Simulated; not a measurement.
# States layer by layer in N/Hf(0001)

The density of states of N/Hf(0001), projected onto the atoms of each layer (PBE, 6 × 6 k-points in the plane). Symbols along the top name the layers, the dashed line is the Fermi level. The brightest or darkest 1 % of values share one colour.

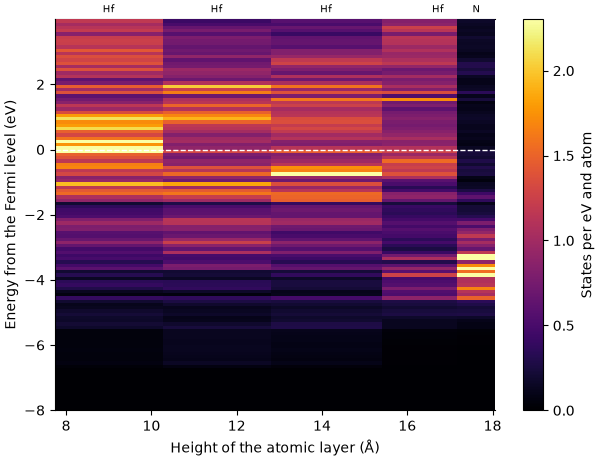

The filled N states in this window gather around −3.5 eV: 57 % of them lie within 0.75 eV of it. Within 1 eV of the Fermi level the Hf layer at 9.0 Å has the most states, 1.65 per eV and atom, and the N layer at 17.6 Å the fewest, 0.17. There is one N atom to 17.7 Å² of surface. N sits on the upper face alone, in fcc hollows; whether it would rather sit elsewhere isn't told here. The lower face is bare. Spin–orbit coupling is left out.

Values given without a source come from calculations.

Measured cost: 20 min on 4 threads of Arm Neoverse V1, shared host (relaxation of atoms and DOS, PBE, Hf8N, 18 atoms, k-mesh 6×6×1, cutoff 420 eV).
